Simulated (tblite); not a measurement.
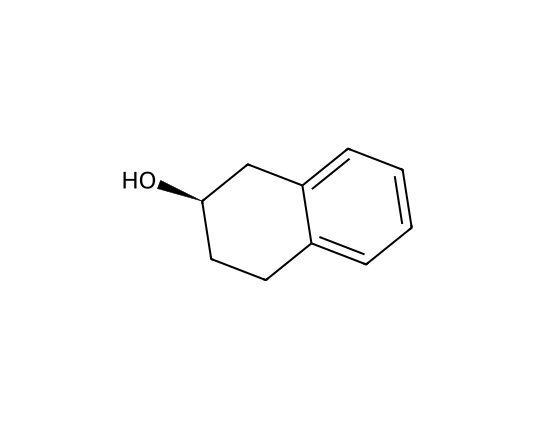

Source: calculation with tblite.

2D structure.

Question: Write the SMILES.

Answer: O[C@@H]1CCc2ccccc2C1

Question: Give the formula, hydrogens included.

Answer: C10H12O.

The GFN2-xTB harmonic vibrations run behind this (23 atoms in its input) took 1.7 s of wall time on 2 threads of Intel Xeon Platinum 8259CL, with a peak memory of 0.18 GiB. The host was shared with other jobs.
